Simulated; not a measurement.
# One crystal, many levels of theory: AsP (honeycomb bilayer)

What gap does each level of theory give for AsP (honeycomb bilayer), and in what time?

Method: density functionals, hybrids and G0W0, plane waves, PAW.

## 1. The structure

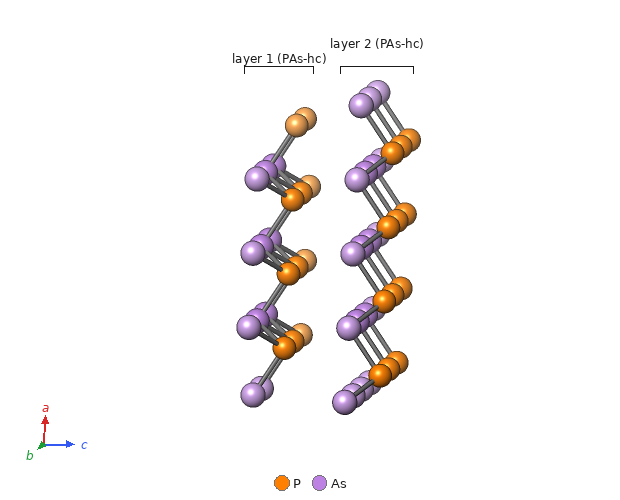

The starting structure, seen from the side, with the c axis across the page (phosphorus orange, arsenic purple). 3×2×1 cells are drawn. Some periodic images of atoms are drawn too.

The cell holds 4 atoms: 2 P and 2 As. Its edges and angles: a = 3.440 Å, b = 3.440 Å, c = 34.200 Å, α = 90.0°, β = 90.0°, γ = 120.0°. Regions: layer 1 (PAs-hc), 2 atoms (1 P and 1 As); layer 2 (PAs-hc), 2 atoms (1 P and 1 As). Vacuum lies along c.

Structure file:

```cif
data_structure
_symmetry_space_group_name_H-M 'P 1'
_symmetry_Int_Tables_number 1
_cell_length_a 3.4396
_cell_length_b 3.4396
_cell_length_c 34.2000
_cell_angle_alpha 90.000
_cell_angle_beta 90.000
_cell_angle_gamma 120.000
_cell_volume 350.40
loop_
_atom_site_label
_atom_site_type_symbol
_atom_site_fract_x
_atom_site_fract_y
_atom_site_fract_z
_atom_site_occupancy
P1 P 0.33333 0.66667 0.45785 1
As2 As 0.66667 0.33333 0.41925 1
P3 P 0.00000 0.00000 0.58075 1
As4 As 0.66667 0.33333 0.54227 1
```

The structure was relaxed with PBE-D3(BJ). At the settings of the band run the largest force is still 0.11 eV/Å. The runs that relaxed it are not among those shown. The Coulomb interaction is cut off across the vacuum.

The logs state that the PAW files were generated under PBE.

## 2. PBE on the 6×6×1 mesh

Levels along a band path and on the mesh show where this functional puts the band edges.

This step: DFT, PBE, plane waves, PAW; PAW set soft_1.

input.yaml

```yaml
crystal:
  lattice:
    - [3.4395743765, 0.0, 0.0]
    - [-1.7197871883, 2.9787587883, 0.0]
    - [0.0, 0.0, 34.2]
  atoms:
    - { symbol: P, position: [0.3333333333, 0.6666666667, 0.4578477812] }
    - { symbol: As, position: [0.6666666667, 0.3333333333, 0.4192466198] }
    - { symbol: P, position: [0.0, 0.0, 0.5807533802] }
    - { symbol: As, position: [0.6666666667, 0.3333333333, 0.5422745579] }
  periodic: [true, true, false]
kpoints:
  mp_grid: { grid: [6, 6, 1] }
  band_path:
    path:
      - [0, 0, 0]
      - [0.5, 0, 0]
      - [0.3333333333333, 0.3333333333333, 0]
      - [0, 0, 0]
    npoints: 10
hamiltonian:
  xc: pbe
  pseudopotentials: { kind: paw, paw: { folder: soft_1 } }
scf:
  occupations: { method: fermi_dirac, width: 0.02 }
  n_extra_bands: 5
output:
  eigenvalues: true
  forces: true
  stress: true
  write_density: true
  write_potential: true
  elf: true
  volumetric_format: npy
```

On the command line:

```
dft run input.yaml --threads 4 --pin off --max-ram 17510MiB --backend cpu --events-out ev --progress --plain --runs-dir out
```

Numbers of over 12 decimals in the logs are rounded to 6 here.

Output:

```text
scf.n_extra_bands = 5 over 20 filled bands (N_el = 40.0): the run solves 25 bands
Engine: dft, aarch64-unknown-linux-gnu
Pseudopotentials: kind: paw
Pseudopotential: P, paw, valence charge 5, recommended cutoff 420 eV (normal), soft_1/P.paw
Pseudopotential: As, paw, valence charge 15, recommended cutoff 420 eV (normal), soft_1/As.paw
Functional definition: PBE
  parameter kappa = 0.804
  parameter beta = 0.066725
  exchange = pbe_x(kappa = kappa, mu = beta*pi^2/3)
  correlation = pbe_c(beta = beta)
Crystal: 4 atoms, lattice volume = 350.402 Å³
Basis set: ecut = 420 eV, 6823 PW (Γ), exchange–correlation on 48×48×480 points (8 copies of the dense FFT grid, shifted against one another)
Bands: 25, of which v1, the nominal top of the filled ones, is band 20 counted from 1 (19 counted from 0)
Symmetry: 6 space group operations
Space group: P3m1 (ITA 156), of the structure as read, at distance tolerance 7.0e-5 Å
k-points: 7 of 36 (time reversal used)
Non-local potential: P, projectors of the file, l = 0: 2, l = 1: 2, l = 2: 1
Non-local potential: As, projectors of the file, l = 0: 2, l = 1: 2, l = 2: 3, l = 3: 1
PAW form: soft (Blöchl's): semilocal exchange-correlation on the pseudo side does not see the compensation charge
PAW one-centre angular grid: P, 110 points (default); XC on 64 Gauss nodes
PAW one-centre angular grid: As, 590 points (default); XC on 64 Gauss nodes
Initial density: superposition of atomic densities (neutral atoms: chi_scale 0, normalization atom)
Initial wavefunctions: pseudopotential atomic-orbital guess
Functional: x = pbe(κ = 0.804, μ = 0.219515), c = pbe(β = 0.066725)
SCF iter   1: F=—  HF=-11223.512535 eV  |F-HF|=—  |Δ(HF+E_count)|=         —  Δρ=1.66e-2  dr2=1.37e0  ethr=3.10e-3  ⟨swp⟩=14.4  Hψ=1305  notcnv=0
preconditioner: auto → Resta (q_TF=auto, 1.900 Å⁻¹)  ε∞=2.0  [insulator: Δε(μ)=0.839 eV  Ē_g=8.903 eV  σ=0.020 eV  W_gap=1.00  n_scr=20 (ndim 8)  ℏωp=8.9 eV  f_vac=0.716  D(μ)=0.00/eV (n_scr^D=0)  ε∞_Penn≈2.0  vacuum switching on, ρ_ref=5.7e-3 e/Å³]
SCF iter   2: F=—  HF=-11223.578851 eV  |F-HF|=—  |Δ(HF+E_count)|=   6.63e-2  Δρ=1.01e-2  dr2=3.94e0  ethr=3.10e-3  ⟨swp⟩=3.9  Hψ=319  notcnv=0  defer=6  recentre
preconditioner: auto → LDOS  [insulator: Δε(μ)=0.054 eV  Ē_g=8.718 eV  σ=0.020 eV  W_gap=0.59  n_scr=20 (ndim 8)  ℏωp=8.9 eV  f_vac=0.718  D(μ)=5.48/eV (n_scr^D=18)  ε∞_Penn≈2.0  β→1.0]
SCF iter   3: F=—  HF=-11223.379793 eV  |F-HF|=—  |Δ(HF+E_count)|=   1.99e-1  Δρ=1.02e-2  dr2=3.88e-1  ethr=3.10e-3  ⟨swp⟩=3.6  Hψ=336  notcnv=0  defer=4
SCF iter   4: F=—  HF=-11223.341350 eV  |F-HF|=—  |Δ(HF+E_count)|=   3.84e-2  Δρ=2.52e-3  dr2=1.72e-1  ethr=9.69e-4  ⟨swp⟩=3.1  Hψ=357  notcnv=0  defer=6
SCF iter   5: F=—  HF=-11223.318717 eV  |F-HF|=—  |Δ(HF+E_count)|=   2.26e-2  Δρ=9.47e-4  dr2=2.10e-2  ethr=4.30e-4  ⟨swp⟩=3.3  Hψ=287  notcnv=0  defer=6
SCF iter   6: F=—  HF=-11223.317783 eV  |F-HF|=—  |Δ(HF+E_count)|=   9.34e-4  Δρ=3.65e-4  dr2=3.73e-3  ethr=5.25e-5  ⟨swp⟩=3.0  Hψ=263  notcnv=0  defer=6
SCF iter   7: F=—  HF=-11223.317831 eV  |F-HF|=—  |Δ(HF+E_count)|=   4.81e-5  Δρ=8.77e-5  dr2=4.63e-5  ethr=9.33e-6  ⟨swp⟩=2.1  Hψ=244  notcnv=0  defer=6
SCF iter   8: F=—  HF=-11223.317869 eV  |F-HF|=—  |Δ(HF+E_count)|=   3.73e-5  Δρ=2.59e-5  dr2=2.87e-6  ethr=1.16e-7  ⟨swp⟩=3.1  Hψ=337  notcnv=0  defer=6
SCF iter   9: F=—  HF=-11223.317870 eV  |F-HF|=—  |Δ(HF+E_count)|=   1.48e-6  Δρ=6.89e-6  dr2=8.98e-7  ethr=7.18e-9  ⟨swp⟩=3.0  Hψ=355  notcnv=0  defer=6
SCF iter  10: F=-11223.317870 eV  HF=-11223.317870 eV  |F-HF|=1.41e-8  |Δ(HF+E_count)|=   1.63e-8  Δρ=2.40e-6  dr2=2.36e-8  ethr=2.50e-10  ⟨swp⟩=21.4  Hψ=1914  notcnv=0
SCF 1 converged in 10 iterations: F = -11223.317870 eV  dr2 = 2.36e-8
[...]
NSCF: frozen V_eff on 31 k-points
WARN: The input density's exchange-correlation potential varies sharply where the density is thin. Do not read a vacuum level from v_tot or v_xc, or from such a field of the output density. On a cell that repeats whose density bears no net charge and no dipole along the vacuum's axis use v_es (v_loc + v_h of the components); under efield.dipole_correction with no amplitude use v_es + v_field, which holds any external [...]
SCF converged after 10 iterations
Free energy (F): -11223.317870 eV
Harris-Foulkes:  -11223.317870 eV  (|F-HF|=1.41e-8)
Internal energy: -11223.317870 eV  (E = F + TS)
E sigma→0 (E₀):  -11223.317870 eV
Entropy (-TS):   -0.000000 eV (-0.000 meV/atom)
Fermi energy:    -4.657187 eV
--- Per-component energies (eV) ---
  E_band       = -1035.126631
  E_kinetic    = 327.764605
  E_local      = -89235.720492  (includes V_loc(G=0)·N_el)
  E_nonlocal   = -719.833895
  E_hartree    = 44549.838306
  E_xc         = -284.382116
  E_vxc        = -266.454608  (∫ρ·V_xc dr)
  E_paw        = -5143.492773  (= ΣΔE_a)
  E_vpaw       = -240.556740  (= ΣTr[D̂ρ^β])
  E_aug_tail   = -0.000012  (compensation charges beyond the density's cutoff)
  E_ewald      = 39282.508506
  E_smearing   = -0.000000  (= −TS)
  E_closure    = -0.000000  (closes the sum)
  Σ components = -11223.317870   (vs F -11223.317870, Δ=0.00e0)
--- Forces (eV/Å), atoms counted from 1 ---
  atom   1  P      0.00000000     0.00000000    -0.09970686
  atom   2  As    -0.00000000    -0.00000000    -0.06599681
  atom   3  P     -0.00000000    -0.00000000     0.05726616
  atom   4  As     0.00000000     0.00000000     0.10845130
  max |Σ_I F_I| component: 1.38e-5 eV/Å
--- 2D stress c σ (N/m, compression-positive) ---
        2.077110       0.000000       0.000000
        0.000000       2.077110       0.000000
        0.000000       0.000000       0.000000
  P = ½ c Tr σ = 2.0771 N/m
--- Band table (eV; the first three rows and the last of 7) ---
  k-point 0: bands = [... 16 lower, -6.0249, -5.5681, -5.5681, -5.0048, -3.1606, -2.4621 (-2.4621°), -2.2662, -2.2662, ... 1 higher]
  k-point 1: bands = [... 16 lower, -6.7504, -6.7285, -6.2840, -4.9849, -3.3659, -2.8278, -1.5628 (-1.5628°), -1.1327, ... 1 higher]
  k-point 2: bands = [... 16 lower, -7.6910, -7.2198, -6.7191, -6.0381, -4.3307, -3.3407, -1.9452, -1.2739, ... 1 higher]
  k-point 6: bands = [... 16 lower, -8.2840, -7.9944, -7.4240, -7.2123, -4.0476, -3.4212, -1.3440, -0.8656, ... 1 higher]
  ° read free of the cell's end (the report's vacuum.weakly_bound_levels)
```

The job ended after 4.8 s (4 threads of Arm Neoverse V1, shared host; peak memory 0.6 GiB; 18 s of CPU time).

In the SCF lines HF is the Harris–Foulkes energy and dr2 the Hartree energy of the density residual, in eV; the loop may stop once dr2 is under the threshold and the program's other checks hold. Hψ counts applications of the Hamiltonian.

Numbers from this step:

| Property | Result |
| --- | --- |
| filled bands | 20 |
| gap | 0.5464 eV |
| valence top at | k = (0.067, 0.067, 0.000) |
| conduction bottom at | k = (0.350, 0.000, 0.000) |
| least direct gap | 1.459 eV |
| cell height | 34.2 Å |
| thickness between outer atoms | 5.524 Å |
| ionisation potential (top face) | 5.372 eV |
| electron affinity (top face) | 4.825 eV |

Over mesh and path the gap is 0.546 eV, from k = (0.067, 0.067, 0.000) to k = (0.350, 0.000, 0.000). The least direct gap found is 1.459 eV, at k = (0.250, 0.000, 0.000). The program's warnings for this run: xc potential rough in thin density.

## 3. PBE+SOC on the 6×6×1 mesh

This run has two-component orbitals with spin-orbit coupling.

This step: DFT, PBE with spin-orbit coupling, plane waves, PAW; PAW set soft_1.

input.yaml

```yaml
crystal:
  lattice:
    - [3.4395743765, 0.0, 0.0]
    - [-1.7197871883, 2.9787587883, 0.0]
    - [0.0, 0.0, 34.2]
  atoms:
    - { symbol: P, position: [0.3333333333, 0.6666666667, 0.4578477812] }
    - { symbol: As, position: [0.6666666667, 0.3333333333, 0.4192466198] }
    - { symbol: P, position: [0.0, 0.0, 0.5807533802] }
    - { symbol: As, position: [0.6666666667, 0.3333333333, 0.5422745579] }
  periodic: [true, true, false]
kpoints:
  mp_grid: { grid: [6, 6, 1] }
  band_path:
    path:
      - [0.0, 0.0, 0.0]
      - [0.5, 0.0, 0.0]
      - [0.3333333333, 0.3333333333, 0.0]
      - [0.0666666667, 0.0666666667, 0.0]
      - [0.35, 0.0, 0.0]
      - [0.25, 0.0, 0.0]
    npoints: 1
hamiltonian:
  xc: pbe
  pseudopotentials: { kind: paw_fr, paw: { folder: soft_1 } }
scf:
  occupations: { method: fermi_dirac, width: 0.02 }
  n_extra_bands: 10
magnetization:
  noncollinear: true
  spin_orbit: true
output:
  eigenvalues: true
  forces: true
  stress: true
```

Output:

```text
[...]
non-collinear run that drives no moment, with spin-orbit: no starting moment large enough to seed its density (crystal.atoms[].spin), no starting occupations that ask for one, no magnetisation constraint and no magnetic field, so the semilocal B_xc is pinned to zero
Crystal: 4 atoms, lattice volume = 350.402 Å³
Basis set: ecut = 420 eV, 6823 PW (Γ), exchange–correlation on 48×48×480 points (8 copies of the dense FFT grid, shifted against one another)
Bands: 50, of which v1, the nominal top of the filled ones, is band 40 counted from 1 (39 counted from 0)
Symmetry: 6 space group operations + 6 with time reversal
[...]
k-points: 7 of 36 (time reversal used)
Projection manifold: j_resolved (fully-relativistic pseudo-atomic orbitals)
[...]
atom   2  As    -0.00000000    -0.00000000    -0.06612927
  atom   3  P      0.00000000    -0.00000000     0.05749469
  atom   4  As     0.00000000     0.00000000     0.10818845
  max |Σ_I F_I| component: 1.44e-5 eV/Å
--- 2D stress c σ (N/m, compression-positive) ---
        2.081464       0.000000       0.000000
        0.000000       2.081464       0.000000
        0.000000       0.000000       0.000000
  P = ½ c Tr σ = 2.0815 N/m
--- Band table (eV; the first three rows and the last of 7) ---
  k-point 0: bands = [... 36 lower, -5.4994, -5.4994, -4.9965, -4.9965, -3.1631, -3.1631, -2.4716 (-2.4716°), -2.4716 (-2.4716°), ... 6 higher]
  k-point 1: bands = [... 36 lower, -6.2868, -6.2846, -5.0021, -4.9655, -3.3797, -3.3526, -2.8448, -2.8159, ... 6 higher]
  k-point 2: bands = [... 36 lower, -6.7348, -6.6968, -6.0631, -6.0108, -4.3484, -4.3111, -3.3609, -3.3224, ... 6 higher]
  k-point 6: bands = [... 36 lower, -7.4578, -7.3954, -7.2114, -7.2089, -4.0743, -4.0190, -3.4533, -3.3903, ... 6 higher]
  ° read free of the cell's end (the report's vacuum.weakly_bound_levels)
[key lines of the parts left out:]
SCF converged after 10 iterations
Magnetization: |M| = 0.0000 μB,  M = (+0.0000, +0.0000, +0.0000) μB
Free energy (F): -11223.577181 eV
Fermi energy:    -4.656333 eV
```

Elapsed: 18 s, on 4 threads; peak memory 1.6 GiB; 70 s of CPU time.

This step gave:

- gap: 0.5173 eV
- valence top at: k = (0.067, 0.067, 0.000)
- conduction bottom at: k = (0.350, 0.000, 0.000)
- least direct gap: 1.420 eV
- cell height: 34.2 Å
- thickness between outer atoms: 5.524 Å
- ionisation potential (top face): 5.360 eV
- electron affinity (top face): 4.842 eV

Over mesh and listed points the gap is 0.517 eV, from k = (0.067, 0.067, 0.000) to k = (0.350, 0.000, 0.000). The least direct gap found is 1.420 eV, at k = (0.250, 0.000, 0.000). PBE+SOC against PBE: 0.517 − 0.546 = −0.029 eV, with the same mesh, set of files (read in its fully relativistic form for the spin-orbit run) and cutoff, and both edges at the same k points. The spin-orbit run sees mesh and listed points alone, so its gap is an upper bound: the coupling can move an edge off these points, the more so as this crystal has no centre of inversion, and the change over the zone, its sign included where it is small, is not known.

## 4. HSE06 on the 6×6×1 mesh

HSE06 mixes in a quarter of exact exchange at short range.

This step: DFT, HSE06, plane waves, PAW; PAW set soft_1.

input.yaml, the sections that differ from step 3:

```yaml
hamiltonian:
  xc: hse06
  pseudopotentials: { kind: paw, paw: { folder: soft_1 } }
scf:
  occupations: { method: fixed }
  n_extra_bands: 5
output:
  eigenvalues: true
# crystal, kpoints: as in step 3
# magnetization: removed
```

Output:

```text
[...]
davidson cushion auto → on  (no smearing: the cushion is to keep the highest requested band from converging to the state above it; pin scf.eigensolver.cushion to override)
Crystal: 4 atoms, lattice volume = 350.402 Å³
Basis set: ecut = 420 eV, 6823 PW (Γ)
Bands: 25, of which v1, the nominal top of the filled ones, is band 20 counted from 1 (19 counted from 0)
Symmetry: 6 space group operations
[...]
k-points: 7 of 36 (time reversal used)
[...]
k-point 0: bands = [... 16 lower, -6.5223, -6.0309, -6.0309, -5.3728, -2.7672, -2.0507, -1.8997, -1.8997, ... 1 higher]
  k-point 1: bands = [... 16 lower, -7.3269, -7.3085, -6.8061, -5.3884, -3.0925, -2.5216, -1.1237, -0.7444, ... 1 higher]
  k-point 2: bands = [... 16 lower, -8.3518, -7.8434, -7.2954, -6.5355, -4.1506, -3.1109, -1.6304, -0.8838, ... 1 higher]
  k-point 6: bands = [... 16 lower, -9.0152, -8.7282, -8.1193, -7.8326, -3.8849, -3.1992, -0.9192, -0.4358, ... 1 higher]
  the weakly bound empty levels are not read free of the cell's end (exact_exchange)
[key lines of the parts left out:]
Free energy (F): -11226.426324 eV
Fermi energy:    -5.372788 eV
```

The job ended after 1.8 min (4 threads; peak memory 4.5 GiB).

Numbers from this step:

| Property | Result |
| --- | --- |
| gap | 1.113 eV |
| valence top at | k = (0.067, 0.067, 0.000) |
| conduction bottom at | k = (0.350, 0.000, 0.000) |
| least direct gap | 2.102 eV |
| ionisation potential (top face) | 5.776 eV |
| electron affinity (top face) | 4.663 eV |
| exact-exchange fraction | 0.25 |

Over mesh and listed points the gap is 1.113 eV, from k = (0.067, 0.067, 0.000) to k = (0.350, 0.000, 0.000). The least direct gap found is 2.102 eV, at k = (0.250, 0.000, 0.000). On the 6×6×1 mesh alone the same run gives 1.222 eV, so that mesh misses an edge of HSE06: 1.222 − 1.113 = +0.109 eV. HSE06 against PBE: 1.113 − 0.546 = +0.567 eV, with the same mesh, files and cutoff, and both edges at the same k points. The program's warnings for this run: metallic iterate.

## 5. G0W0@PBE, 6×6×1 mesh, 516 empty bands, screening to 75 eV, PAW set soft_1 files

G0W0 replaces the xc potential by a self-energy built once from the orbitals of the start. Levels are corrected in the window of bands that the input names, at points of the mesh.

This step: G0W0 on PBE, plane waves, PAW; PAW set soft_1.

input.yaml

```yaml
crystal:
  lattice:
    - [3.4395743765, 0.0, 0.0]
    - [-1.7197871883, 2.9787587883, 0.0]
    - [0.0, 0.0, 34.2]
  atoms:
    - { symbol: P, position: [0.3333333333, 0.6666666667, 0.4578477812] }
    - { symbol: As, position: [0.6666666667, 0.3333333333, 0.4192466198] }
    - { symbol: P, position: [0.0, 0.0, 0.5807533802] }
    - { symbol: As, position: [0.6666666667, 0.3333333333, 0.5422745579] }
  periodic: [true, true, false]
kpoints:
  mp_grid: { grid: [6, 6, 1] }
hamiltonian:
  xc: pbe
  pseudopotentials: { kind: paw, paw: { folder: soft_1 } }
scf:
  occupations: { method: fixed }
  convergence: { dr2_threshold: 1.0e-10 }
gw:
  n_empty_bands: 516
  ecut_chi: 75.0
  qp_bands: [v2, c2]
  qp_kpoints: band_edges
  screening: { model: contour_deformation }
```

Output:

```text
[...]
Crystal: 4 atoms, lattice volume = 350.402 Å³
Basis set: ecut = 420 eV, 6823 PW (Γ)
Bands: 24, of which v1, the nominal top of the filled ones, is band 20 counted from 1 (19 counted from 0)
Symmetry: 6 space group operations
[...]
k-points: 7 of 36 (time reversal used)
[...]
1    22     -2.8277    -8.9709    -3.7519   -13.1764  0.7357    -2.3725    -2.3742  root
[...]
6    19     -7.4239   -15.8194     2.2137   -13.1316  0.6875    -7.9039    -7.8979  root
     6    20     -7.2122   -16.1220     1.8431   -13.8243  0.7115    -7.6713    -7.6668  root
     6    21     -4.0475    -7.5516    -3.3793   -11.2211  0.7457    -3.7552    -3.7572  root
     6    22     -3.4210    -7.7292    -3.4907   -11.5488  0.7446    -3.0898    -3.0922  root
[key lines of the parts left out:]
SCF converged after 15 iterations
Free energy (F): -11223.317946 eV
Fermi energy:    -4.984725 eV
```

Wall time 6.6 min (4 threads); peak memory 5.6 GiB; 26 min of CPU time.

Numbers from this step:

* bands summed: 536
* plane waves in the screening matrix: 559
* G0W0 gap over the corrected points: 1.420 eV
* k of the valence top: 0, 0.1667, 0
* k of the conduction bottom: 0, 0.3333, 0
* starting gap on the mesh: 0.6541 eV
* Z at the valence top: 0.7334
* Z at the conduction bottom: 0.7519
* least direct G0W0 gap over the corrected points: 2.485 eV

Over 6 of 7 irreducible mesh points the G0W0 gap is 1.420 eV, from k = (0.000, 0.167, 0.000) to k = (0.000, 0.333, 0.000). The PBE gap of this run on the mesh is 0.654 eV. The two states that bound the G0W0 gap lie that far apart at the start, so the correction of the gap is 1.420 − 0.654 = +0.766 eV.

(Continued in part 2 of 2.)

[Paths, hosts, dates, memory and timing lines, banners, echoed tables and standing remarks are left out of the program output.]

[Logs are printed without paths, hosts, clocks, repeated set-up lines and the standing remarks that a program may print on its own settings, such as how far it seeks lower states.]

[Runs of the session that timed out or met a known fault of the program may be left out.]

[Cells called generated may have been cut or substituted from an entry of the Crystallography Open Database or the Materials Project.]

[Hosts, paths, dates, database ids (printed as entryN), source tags and the programs' standing remarks are cut or masked in the printed files.]
